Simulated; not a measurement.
# CoSn3: one candidate structure, part 2 of 3

Aim: relax CoSn3 from this start, Cu3Au (L1_2) type (Pm-3m, No. 221), and see where it ends.

DFT r2SCAN, scalar-relativistic, plane waves, PAW. Earlier steps stand in the parts before.

## (3) Rough relaxation on the coarse mesh

Contents of input.yaml:

```yaml
crystal:
  lattice:
    - [4.3412697, 0.0, 0.0]
    - [0.0, 4.3412697, 0.0]
    - [0.0, 0.0, 4.3412697]
  atoms:
    - { symbol: Co, position: [0.0, 0.0, 0.0], spin: 2.17 }
    - { symbol: Sn, position: [0.0, 0.5, 0.5] }
    - { symbol: Sn, position: [0.5, 0.0, 0.5] }
    - { symbol: Sn, position: [0.5, 0.5, 0.0] }
basis:
  ecutwfc: 500
kpoints:
  mp_grid: { grid: [4, 4, 4] }
hamiltonian:
  xc: r2scan
scf:
  occupations: { method: gaussian, width: 0.1 }
  lower_state_search: "off"
output:
  forces: true
  stress: true
  eigenvalues: true
  populations: true
magnetization:
  spin_polarized: true
relax:
  adjacent_minimum: "off"
  f_tol: 0.04
  max_steps: 70
  cell: { stress_tol: 0.4 }
```

Started as:

```
> dft run input.yaml --threads 1 --pin off --max-ram 3072MiB --backend cpu --events-out ev --progress --plain --runs-dir out
```

Log:

```text
Warning: RAYON_NUM_THREADS=1 ignored (pool sized by the plan → 1); use --threads N
Engine: dft, x86_64-unknown-linux-gnu
Pseudopotentials: kind: paw
Pseudopotential: Co, paw, valence charge 17, recommended cutoff 500 eV (meta_gga), Co.paw
Pseudopotential: Sn, paw, valence charge 14, recommended cutoff 500 eV (meta_gga), Sn.paw
Functional definition: r2SCAN
  parameter k0 = 0.174
  parameter k1 = 0.065
  parameter a1 = 4.9479
  exchange = r2scan_x(k0 = k0, k1 = k1, a1 = a1)
  correlation = r2scan_c
Crystal: 4 atoms, lattice volume = 81.818 Å³
Basis set: ecut = 500 eV, 2103 PW (Γ), exchange–correlation on 128×128×128 points (64 copies of the dense FFT grid, shifted against one another)
Bands: 37, of which v1, the nominal top of the filled ones, is band 30 counted from 1 (29 counted from 0)
Symmetry: 48 space group operations
Space group: Pm-3m (ITA 221), of the structure as read, at distance tolerance 4.3e-5 Å
Magnetic group: BNS 221.92 (UNI 1594), of the structure as read, at distance tolerance 4.3e-5 Å
k-points: 10 of 64
Non-local potential: Co, projectors of the file, l = 0: 3, l = 1: 2, l = 2: 3, l = 3: 1
Non-local potential: Sn, projectors of the file, l = 0: 2, l = 1: 2, l = 2: 2, l = 3: 2
PAW form: soft (Blöchl's): semilocal exchange-correlation on the pseudo side does not see the compensation charge
PAW frozen core: Co, regenerated for the run's functional (the file was generated under x = pbe(κ = 0.804, μ = 0.2195149727645171), c = pbe(β = 0.06672455060314922))
PAW frozen core: Sn, regenerated for the run's functional (the file was generated under x = pbe(κ = 0.804, μ = 0.2195149727645171), c = pbe(β = 0.06672455060314922))
PAW one-centre angular grid: Co, 590 points (default); XC on 160 Gauss nodes
PAW one-centre angular grid: Sn, 590 points (default); XC on 249 of its mesh's 2787 points in the sphere
Initial density: superposition of atomic densities (chi_scale 0.1, normalization cell)
Starting moments: Σ|m| = 2.17 μB on 1 of 4 sites
Initial wavefunctions: pseudopotential atomic-orbital guess
Functional: x = r2scan, c = r2scan; τ floored in thin density (d = 2e-4 eV/Å³)
SCF iter   1: F=-23213.795514 eV  HF=-23247.278941 eV  |F-HF|=3.35e1  |Δ(HF+E_count)|=         —  Δρ=1.86e-1 (↑3.56e-2 ↓1.86e-1)  dr2=3.81e1  dr2_τ=2.26e-1  dr2_m=4.46e0  M=0.638 μB ∫|m|=0.684 μB  β_m=0.30  ethr=3.10e-3  ⟨swp⟩=7.4  Hψ=3165  notcnv=0  defer=4
preconditioner: auto → Kerker (q_TF=auto, 2.584 Å⁻¹)  [metal: Δε(μ)=0.036 eV  Ē_g=18.054 eV  σ=0.100 eV  W_gap=0.20  n_scr=26 (ndim 8)  ℏωp=29.3 eV  f_vac=0.000  D(μ)=5.69/eV (n_scr^D=80)]
spin=Collinear: Kerker preconditioning applied to the charge; magnetization (m = ρ↑ − ρ↓) channel mixes plain (no charge-response kernel on spin).
SCF iter   2: F=-23224.328975 eV  HF=-23246.404948 eV  |F-HF|=2.21e1  |Δ(HF+E_count)|=   8.74e-1  Δρ=1.56e-1 (↑5.49e-2 ↓1.56e-1)  dr2=2.41e1  dr2_τ=4.77e-2  dr2_m=2.09e0  M=2.749 μB ∫|m|=2.846 μB  β_m=1.00  ethr=3.10e-3  ⟨swp⟩=3.0  Hψ=1868  notcnv=0  defer=25  κ⁻¹=1.0e0(r=1)
SCF iter   3: F=-23244.134189 eV  HF=-23244.214795 eV  |F-HF|=8.06e-2  |Δ(HF+E_count)|=    2.19e0  Δρ=5.92e-2 (↑4.10e-2 ↓5.92e-2)  dr2=1.07e0  dr2_τ=2.23e-1  dr2_m=1.81e0  M=1.477 μB ∫|m|=1.835 μB  β_m=0.30  ethr=3.10e-3  ⟨swp⟩=3.0  Hψ=1724  notcnv=0  defer=26  κ⁻¹=1.1e-4(r=2)
SCF iter   4: F=-23244.682938 eV  HF=-23244.582140 eV  |F-HF|=1.01e-1  |Δ(HF+E_count)|=   3.67e-1  Δρ=2.47e-2 (↑2.47e-2 ↓8.31e-3)  dr2=3.78e-1  dr2_τ=2.02e-2  dr2_m=1.42e-1  M=2.008 μB ∫|m|=2.252 μB  β_m=1.00  ethr=1.81e-3  ⟨swp⟩=2.1  Hψ=1151  notcnv=0  defer=27  κ⁻¹=6.1e-5(r=3)
SCF iter   5: F=-23244.948279 eV  HF=-23244.865004 eV  |F-HF|=8.33e-2  |Δ(HF+E_count)|=   2.83e-1  Δρ=8.64e-3 (↑8.64e-3 ↓5.37e-3)  dr2=5.52e-2  dr2_τ=2.57e-3  dr2_m=1.89e-2  M=1.842 μB ∫|m|=2.171 μB  β_m=0.30  ethr=6.41e-4  ⟨swp⟩=1.9  Hψ=1171  notcnv=0  defer=27  κ⁻¹=2.5e-6(r=4)
SCF iter   6: F=-23244.952869 eV  HF=-23244.931617 eV  |F-HF|=2.13e-2  |Δ(HF+E_count)|=   6.66e-2  Δρ=6.05e-3 (↑6.05e-3 ↓4.22e-3)  dr2=3.51e-2  dr2_τ=4.55e-4  dr2_m=8.52e-3  M=1.878 μB ∫|m|=2.190 μB  β_m=1.00  ethr=9.35e-5  ⟨swp⟩=2.0  Hψ=1551  notcnv=0  defer=27  κ⁻¹=3.8e-7(r=5)
SCF iter   7: F=-23244.940467 eV  HF=-23244.968747 eV  |F-HF|=2.83e-2  |Δ(HF+E_count)|=   3.71e-2  Δρ=9.92e-3 (↑3.41e-3 ↓9.92e-3)  dr2=8.95e-2  dr2_τ=2.76e-4  dr2_m=9.67e-3  M=1.756 μB ∫|m|=2.114 μB  β_m=0.30  ethr=5.94e-5  ⟨swp⟩=2.0  Hψ=1540  notcnv=0  defer=27  κ⁻¹=2.9e-7(r=6)
SCF iter   8: F=-23245.010671 eV  HF=-23244.986570 eV  |F-HF|=2.41e-2  |Δ(HF+E_count)|=   1.78e-2  Δρ=1.97e-3 (↑9.11e-4 ↓1.97e-3)  dr2=1.12e-3  dr2_τ=4.92e-4  dr2_m=1.39e-3  M=1.863 μB ∫|m|=2.186 μB  β_m=1.00  ethr=5.94e-5  ⟨swp⟩=2.0  Hψ=1341  notcnv=0  defer=27  κ⁻¹=1.7e-7(r=7)
SCF iter   9: F=-23245.012922 eV  HF=-23244.998542 eV  |F-HF|=1.44e-2  |Δ(HF+E_count)|=   1.20e-2  Δρ=2.11e-3 (↑8.03e-4 ↓2.11e-3)  dr2=3.10e-3  dr2_τ=2.28e-5  dr2_m=1.19e-3  M=1.895 μB ∫|m|=2.211 μB  β_m=1.00  ethr=1.89e-6  ⟨swp⟩=2.0  Hψ=1412  notcnv=0  defer=27  κ⁻¹=4.5e-8(r=8)
SCF iter  10: F=-23244.965170 eV  HF=-23245.010510 eV  |F-HF|=4.53e-2  |Δ(HF+E_count)|=   1.20e-2  Δρ=7.40e-3 (↑1.36e-3 ↓7.40e-3)  dr2=6.95e-2  dr2_τ=2.40e-4  dr2_m=7.93e-3  M=1.980 μB ∫|m|=2.273 μB  β_m=1.00  ethr=1.89e-6  ⟨swp⟩=2.0  Hψ=1384  notcnv=0  defer=27  κ⁻¹=5.9e-9(r=8)
SCF iter  11: F=-23244.938048 eV  HF=-23245.015470 eV  |F-HF|=7.74e-2  |Δ(HF+E_count)|=   4.96e-3  Δρ=7.55e-3 (↑3.35e-3 ↓7.55e-3)  dr2=1.04e-1  dr2_τ=6.44e-4  dr2_m=3.54e-3  M=2.053 μB ∫|m|=2.311 μB  β_m=1.00  ethr=1.89e-6  ⟨swp⟩=2.0  Hψ=1216  notcnv=0  defer=27  κ⁻¹=5.1e-8(r=8)
SCF iter  12: F=-23244.955365 eV  HF=-23245.017185 eV  |F-HF|=6.18e-2  |Δ(HF+E_count)|=   1.72e-3  Δρ=5.63e-3 (↑3.80e-3 ↓5.63e-3)  dr2=7.91e-2  dr2_τ=6.72e-4  dr2_m=7.00e-4  M=2.095 μB ∫|m|=2.326 μB  β_m=1.00  ethr=1.89e-6  ⟨swp⟩=2.0  Hψ=1397  notcnv=0  defer=27  κ⁻¹=5.2e-7(r=8)
SCF iter  13: F=-23244.940987 eV  HF=-23245.021426 eV  |F-HF|=8.04e-2  |Δ(HF+E_count)|=   4.24e-3  Δρ=6.78e-3 (↑4.03e-3 ↓6.78e-3)  dr2=9.69e-2  dr2_τ=7.33e-4  dr2_m=1.54e-3  M=2.150 μB ∫|m|=2.353 μB  β_m=1.00  ethr=1.89e-6  ⟨swp⟩=2.0  Hψ=1019  notcnv=0  defer=27  κ⁻¹=5.6e-7(r=8)
SCF iter  14: F=-23244.876413 eV  HF=-23245.026932 eV  |F-HF|=1.51e-1  |Δ(HF+E_count)|=   5.51e-3  Δρ=9.89e-3 (↑5.20e-3 ↓9.89e-3)  dr2=1.76e-1  dr2_τ=1.29e-3  dr2_m=4.42e-3  M=2.236 μB ∫|m|=2.401 μB  β_m=1.00  ethr=1.89e-6  ⟨swp⟩=2.0  Hψ=1204  notcnv=0  defer=27  κ⁻¹=1.9e-7(r=8)
SCF iter  15: F=-23245.014980 eV  HF=-23245.016299 eV  |F-HF|=1.32e-3  |Δ(HF+E_count)|=   1.06e-2  Δρ=6.90e-3 (↑3.63e-3 ↓6.90e-3)  dr2=9.67e-3  dr2_τ=6.73e-4  dr2_m=2.06e-2  M=2.083 μB ∫|m|=2.287 μB  β_m=0.30  ethr=1.89e-6  ⟨swp⟩=2.9  Hψ=1580  notcnv=0  defer=27  κ⁻¹=1.2e-7(r=8)
SCF iter  16: F=-23244.930307 eV  HF=-23245.025208 eV  |F-HF|=9.49e-2  |Δ(HF+E_count)|=   8.91e-3  Δρ=1.34e-2 (↑1.63e-3 ↓1.34e-2)  dr2=1.19e-1  dr2_τ=1.47e-3  dr2_m=3.80e-2  M=1.968 μB ∫|m|=2.208 μB  β_m=0.30  ethr=1.89e-6  ⟨swp⟩=2.0  Hψ=1578  notcnv=0  defer=26  κ⁻¹=1.6e-7(r=8)
SCF iter  17: F=-23245.021302 eV  HF=-23245.019645 eV  |F-HF|=1.66e-3  |Δ(HF+E_count)|=   5.56e-3  Δρ=1.64e-3 (↑1.64e-3 ↓9.07e-4)  dr2=4.53e-4  dr2_τ=9.59e-4  dr2_m=1.20e-3  M=2.080 μB ∫|m|=2.287 μB  β_m=1.20  ethr=1.89e-6  ⟨swp⟩=2.7  Hψ=1497  notcnv=0  defer=26
Mixer restart at iter 17: flushing history
spin-set hold released at iteration 17 (site moments' squared step at or under half its running peak, from the soft ceiling on): the magnetisation degrees of freedom join the quasi-Newton model from the next iteration; the mixer history was flushed
SCF iter  18: F=-23245.020502 eV  HF=-23245.021792 eV  |F-HF|=1.29e-3  |Δ(HF+E_count)|=   2.15e-3  Δρ=1.47e-3 (↑3.39e-4 ↓1.47e-3)  dr2=1.60e-3  dr2_τ=1.82e-5  dr2_m=3.99e-4  M=2.038 μB ∫|m|=2.267 μB  β_m=1.20  ethr=7.67e-7  ⟨swp⟩=2.0  Hψ=1392  notcnv=0  defer=26  κ⁻¹=1.0e0(r=1)
SCF iter  19: F=-23245.021858 eV  HF=-23245.021850 eV  |F-HF|=7.84e-6  |Δ(HF+E_count)|=   5.85e-5  Δρ=2.11e-4 (↑2.11e-4 ↓1.80e-4)  dr2=7.64e-5  dr2_τ=3.16e-6  dr2_m=1.03e-5  M=2.040 μB ∫|m|=2.273 μB  β_m=1.20  ethr=7.67e-7  ⟨swp⟩=2.0  Hψ=1379  notcnv=0  defer=26  κ⁻¹=1.3e-1(r=2)
SCF iter  20: F=-23245.021945 eV  HF=-23245.021934 eV  |F-HF|=1.07e-5  |Δ(HF+E_count)|=   8.39e-5  Δρ=1.67e-4 (↑9.23e-5 ↓1.67e-4)  dr2=2.28e-5  dr2_τ=7.57e-7  dr2_m=8.15e-6  M=2.035 μB ∫|m|=2.274 μB  β_m=1.20  ethr=1.29e-7  ⟨swp⟩=2.0  Hψ=935  notcnv=0  defer=26  κ⁻¹=2.5e-3(r=3)
SCF iter  21: F=-23245.021969 eV  HF=-23245.021961 eV  |F-HF|=8.14e-6  |Δ(HF+E_count)|=   2.68e-5  Δρ=6.00e-5 (↑6.00e-5 ↓5.14e-5)  dr2=5.96e-6  dr2_τ=1.78e-7  dr2_m=6.68e-7  M=2.033 μB ∫|m|=2.274 μB  β_m=1.20  ethr=3.86e-8  ⟨swp⟩=2.1  Hψ=1136  notcnv=0  defer=26  κ⁻¹=7.6e-5(r=4)
SCF iter  22: F=-23245.021968 eV  HF=-23245.021972 eV  |F-HF|=4.28e-6  |Δ(HF+E_count)|=   1.08e-5  Δρ=8.97e-5 (↑2.84e-5 ↓8.97e-5)  dr2=1.00e-5  dr2_τ=7.38e-8  dr2_m=9.98e-7  M=2.032 μB ∫|m|=2.275 μB  β_m=1.20  ethr=1.01e-8  ⟨swp⟩=2.4  Hψ=1324  notcnv=0  defer=26  κ⁻¹=3.3e-5(r=5)
SCF iter  23: F=-23245.021971 eV  HF=-23245.021974 eV  |F-HF|=3.43e-6  |Δ(HF+E_count)|=   2.17e-6  Δρ=4.97e-5 (↑1.23e-5 ↓4.97e-5)  dr2=4.46e-6  dr2_τ=7.81e-9  dr2_m=3.75e-7  M=2.033 μB ∫|m|=2.275 μB  β_m=1.20  ethr=1.01e-8  ⟨swp⟩=2.0  Hψ=1309  notcnv=0  defer=26  κ⁻¹=7.5e-6(r=6)
SCF iter  24: F=-23245.021974 eV  HF=-23245.021973 eV  |F-HF|=1.25e-7  |Δ(HF+E_count)|=   5.47e-7  Δρ=2.28e-5 (↑1.34e-5 ↓2.28e-5)  dr2=2.95e-7  dr2_τ=1.73e-8  dr2_m=6.66e-8  M=2.033 μB ∫|m|=2.275 μB  β_m=1.20  ethr=7.55e-9  ⟨swp⟩=2.0  Hψ=881  notcnv=0  defer=26  κ⁻¹=6.6e-6(r=7)
SCF iter  25: F=-23245.021973 eV  HF=-23245.021974 eV  |F-HF|=9.62e-7  |Δ(HF+E_count)|=   3.36e-7  Δρ=4.46e-5 (↑1.02e-5 ↓4.46e-5)  dr2=1.85e-6  dr2_τ=9.36e-9  dr2_m=2.51e-7  M=2.032 μB ∫|m|=2.274 μB  β_m=1.20  ethr=4.99e-10  ⟨swp⟩=2.0  Hψ=1312  notcnv=0  defer=26  κ⁻¹=7.3e-7(r=8)
SCF iter  26: F=-23245.021974 eV  HF=-23245.021974 eV  |F-HF|=2.36e-7  |Δ(HF+E_count)|=   5.06e-8  Δρ=2.22e-5 (↑4.99e-6 ↓2.22e-5)  dr2=4.89e-7  dr2_τ=1.69e-9  dr2_m=6.37e-8  M=2.032 μB ∫|m|=2.274 μB  β_m=1.20  ethr=4.99e-10  ⟨swp⟩=2.0  Hψ=1115  notcnv=0  defer=26  κ⁻¹=1.8e-6(r=8)
SCF iter  27: F=-23245.021974 eV  HF=-23245.021974 eV  |F-HF|=1.55e-8  |Δ(HF+E_count)|=   1.28e-8  Δρ=1.99e-6 (↑1.70e-6 ↓1.99e-6)  dr2=8.94e-9  dr2_τ=1.13e-10  dr2_m=5.02e-10  M=2.032 μB ∫|m|=2.274 μB  ethr=1.69e-10  ⟨swp⟩=8.7  Hψ=3309  notcnv=0
SCF 1 converged in 27 iterations: F = -23245.021974 eV  dr2 = 8.94e-9
relax step   1: F+E_penalty+E_count = -23245.02197387 eV  Δ(F+E_penalty+E_count) = +0.000e0 eV  max|allowed force component| = 3.918e-29 eV/Å  Δτ_max = 0.0000 Å  P = +7.444 GPa  Ω = 81.818 Å³  (27 SCF iters, dr2 threshold 1.00e-7 eV, accepted)
[... 25 lines left out ...]
relax step   2: F+E_penalty+E_count = -23245.17078055 eV  Δ(F+E_penalty+E_count) = -1.488e-1 eV  max|allowed force component| = 6.541e-30 eV/Å  Δτ_max = 0.0000 Å  P = -2.375 GPa  Ω = 94.090 Å³  energy of the carried Pulay correction = -3.129e-3 eV  (16 SCF iters, dr2 threshold 4.00e-7 eV, accepted)
[... 18 lines left out ...]
relax step   3: F+E_penalty+E_count = -23245.20149504 eV  Δ(F+E_penalty+E_count) = -3.071e-2 eV  max|allowed force component| = 9.368e-30 eV/Å  Δτ_max = 0.0000 Å  P = -0.436 GPa  Ω = 90.796 Å³  energy of the carried Pulay correction = -2.333e-3 eV  (12 SCF iters, dr2 threshold 4.00e-7 eV, accepted)
[... 16 lines left out ...]
relax step   4: F+E_penalty+E_count = -23245.20249430 eV  Δ(F+E_penalty+E_count) = -9.993e-4 eV  max|allowed force component| = 2.620e-29 eV/Å  Δτ_max = 0.0000 Å  P = +0.069 GPa  Ω = 90.087 Å³  energy of the carried Pulay correction = -2.157e-3 eV  (10 SCF iters, dr2 threshold 4.00e-7 eV, accepted)
[... 16 lines left out ...]
relax step   5: F+E_penalty+E_count = -23245.20528152 eV  Δ(F+E_penalty+E_count) = -2.787e-3 eV  max|allowed force component| = 1.263e-29 eV/Å  Δτ_max = 0.0000 Å  P = +0.094 GPa  Ω = 90.087 Å³  stress off target by 9.42e-2 GPa  SCF on the basis re-selected at this cell (its energy is not comparable with the rows above)  (10 SCF iters)
basis re-selected at this cell: Δ(F+E_penalty+E_count) = -2.787e-3 eV, ΔP = +0.025 GPa vs the last step (what re-selecting the basis moved, of the pressure what is left beyond the Pulay correction that the steps carried, after the strain that the cell walked since its last selection, with what the two solves' SCF thresholds leave and, on support functions, any second-order correction that the steps lacked; it is no measure of the basis error at this ecutwfc). The dense FFT grid was sized anew with the basis: this SCF ran on 36×36×36 points, the steps before it on 32×32×32, so part of this shift can come from that change (see relax.cell in the input reference). This SCF's stress stands 9.42e-2 GPa from its target on what of the cell is left free (relax.cell.stress_tol is 4.00e-1 GPa) and its largest allowed force component is 1.26e-29 eV/Å (relax.f_tol is 4.00e-2 eV/Å): within both
SCF converged after 10 iterations
Stability not checked: this state was not tested for a lower state beside it, because the mixer in use, unlike msr1, does not test its closes by its own steps (another_mixer; see scf.mixing.algorithm and scf.lower_state_search)
Magnetization: 2.3438 μB (30.6719 up, 28.3281 down)
Absolute magnetization: 2.4956 μB (∫|ρ↑−ρ↓|, with the PAW one-centre terms)
Spin contamination: 0.1377 ħ² per cell (⟨S²⟩ above its minimum at these occupations)
Per-site moments (μB) at R_I (Å): [(2.2056495845886075, 1.3075641007032484), (0.03382442160181651, 1.3075641007032484), (0.03382442160181584, 1.3075641007032484), (0.033824421601815764, 1.3075641007032484)]
Free energy (F): -23245.205282 eV
Harris-Foulkes:  -23245.205282 eV  (|F-HF|=6.18e-9)
Internal energy: -23245.185510 eV  (E = F + TS)
E sigma→0 (E₀):  -23245.195396 eV
Entropy (-TS):   -0.019772 eV (-4.943 meV/atom)
Fermi energy:    12.375738 eV
--- Per-component energies (eV) ---
  E_band       = -589.288068
  E_kinetic    = 1007.319427
  E_local      = -5957.709868  (includes V_loc(G=0)·N_el)
  E_nonlocal   = 370.314396
  E_hartree    = 3052.002975
  E_xc         = -1278.669156
  E_vxc        = -539.208804  (∫ρ·V_xc dr)
  E_paw        = -14007.680114  (= ΣΔE_a)
  E_vpaw       = -1608.594119  (= ΣTr[D̂ρ^β])
  E_aug_tail   = 0.000039  (compensation charges beyond the density's cutoff)
  E_vtau       = 34.583967  (kinetic-family band-sum trace: ∫τ·v_τ [+ j·A + Jᵃ·Aᵃ] dr)
  E_ewald      = -6432.673962
  E_core_change = 1.910753  (= ΣΔE_core)
  E_smearing   = -0.019772  (= −TS)
  E_closure    = -0.000000  (closes the sum)
  Σ components = -23245.205282   (vs F -23245.205282, Δ=0.00e0)
--- Forces (eV/Å), atoms counted from 1 ---
  atom   1  Co     0.00000000     0.00000000     0.00000000
  atom   2  Sn     0.00000000     0.00000000     0.00000000
  atom   3  Sn     0.00000000     0.00000000     0.00000000
  atom   4  Sn    -0.00000000     0.00000000     0.00000000
  max |Σ_I F_I| component: 1.95e-29 eV/Å
--- Stress (GPa, compression-positive) ---
        0.094212       0.000000      -0.000000
        0.000000       0.094212      -0.000000
       -0.000000      -0.000000       0.094212
  P = ⅓ Tr σ = 0.0942 GPa (0.942 kbar)
--- Band table (eV; the first three rows and the last of 20) ---
  k-point 0 ↑: bands = ["-88.1192", "-49.9740", "-49.9740", "-49.9740", "-10.1976", "-10.1976", "-10.1976", "-10.1786", "-10.0374", "-10.0374", "-9.9216", "-9.9216", "-9.9216", "-9.8894", "-9.8894", "-9.7907", "-9.7663", "-9.7663", "-9.7663", "0.2005", "7.5272", "7.5272", "8.6085", "8.6085", "8.6085", "8.7191", "8.7191", "8.7191", "10.2195", "10.2195", "12.0395", "15.4091", "15.4091", "15.4091", "16.8376", "16.8376", "16.8376"]
[... 3 lines left out ...]
--- Relaxed structure (4 steps of the walk, 4 accepted, 1 SCFs on fresh bases) ---
  F+E_penalty+E_count = -23245.20528152 eV   max|allowed force component| = 1.263e-29 eV/Å   (the final SCF, on the basis selected at the relaxed cell)
  cell:  # Å, volume = 90.0870 Å³
    - [4.482848205785971, -2.3672888899759775e-34, -3.659266894335748e-33]
    - [-2.046300565911438e-34, 4.482848205785971, 1.6049416203226965e-35]
    - [-3.659266894335748e-33, 1.6049416203226965e-35, 4.482848205785971]
  atoms:
    - { symbol: Co, position: [6.007528472648727e-35, -1.2101703990598411e-35, -4.621175748202951e-36] }
    - { symbol: Sn, position: [-5.822681442731627e-35, 0.5, 0.5] }
    - { symbol: Sn, position: [0.5, 1.8398055947515522e-35, 0.5] }
    - { symbol: Sn, position: [0.5, 0.5, -4.621175748199634e-36] }
--- Löwdin populations: 4 sites ---
  site symbol       q [e]    m [muB]
     0     Co     16.3675     2.2134
     1     Sn     14.1149     0.0421
     2     Sn     14.1149     0.0421
     3     Sn     14.1149     0.0421
  spilling = 0.004878 (of n_electrons = 59.000000)
```

Run time: 38 s. Hardware: 1 thread of Intel Xeon 6975P-C (Granite Rapids), shared host; peak memory 0.66 GiB.

The steps of the relaxation:

| step | energy from step 1 (eV/cell) | largest force component (eV/Å) | pressure (GPa) | volume (Å³) |
| --- | --- | --- | --- | --- |
| 1 | 0.0000 | 0.0000 | 7.44 | 81.82 |
| 2 | -0.1488 | 0.0000 | -2.38 | 94.09 |
| 3 | -0.1795 | 0.0000 | -0.44 | 90.80 |
| 4 | -0.1805 | 0.0000 | 0.07 | 90.09 |
| 5 | -0.1833 | 0.0000 | 0.09 | 90.09 |

Step 1 is the start. Step 5 repeats the geometry before it on a plane-wave basis chosen anew for that cell, so its energy need not be comparable with the rows above.

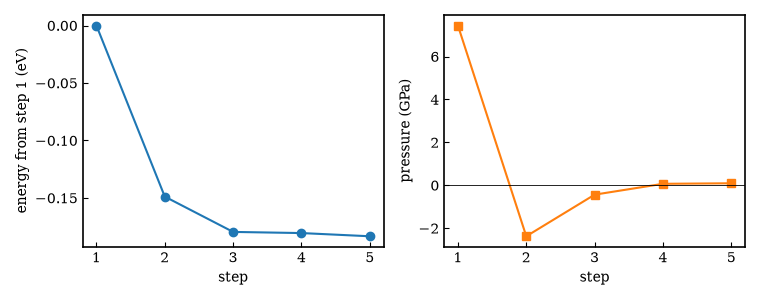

Energy and pressure along the relaxation.

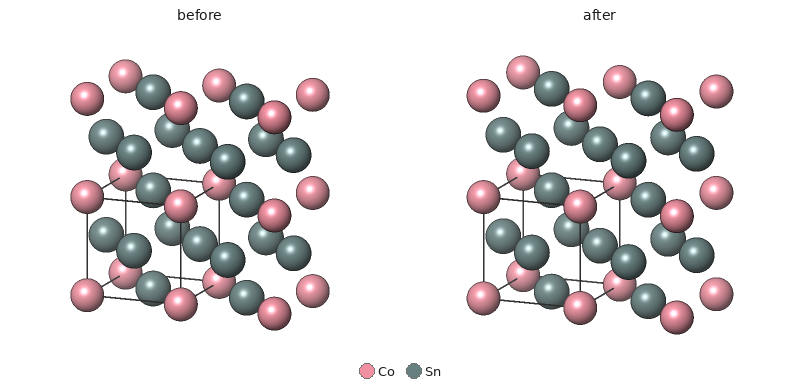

Before and after, at one scale.

|  | before | after | change |
| --- | --- | --- | --- |
| a (Å) | 4.341 | 4.483 | +3.3 % |
| b (Å) | 4.341 | 4.483 | +3.3 % |
| c (Å) | 4.341 | 4.483 | +3.3 % |
| volume (Å³/atom) | 20.45 | 22.52 | +10.1 % |
| shortest distance (Å) | 3.070 | 3.170 | +3.3 % |
| space group (0.01 Å) | Pm-3m | Pm-3m | same |

Forces and stress were held to the start's 48 operations: a distortion of lower symmetry was not tested.

By site:

| atom | moment in the atom's sphere (μB) | Löwdin electrons |
| --- | --- | --- |
| Co1 | 2.21 | 16.37 |
| Sn2 | 0.03 | 14.11 |
| Sn3 | 0.03 | 14.11 |
| Sn4 | 0.03 | 14.11 |

The Löwdin counts miss 0.29 of the 59 electrons, which the atomic orbitals do not span, so they are no charges.

(Part 2 of 3 ends here.)
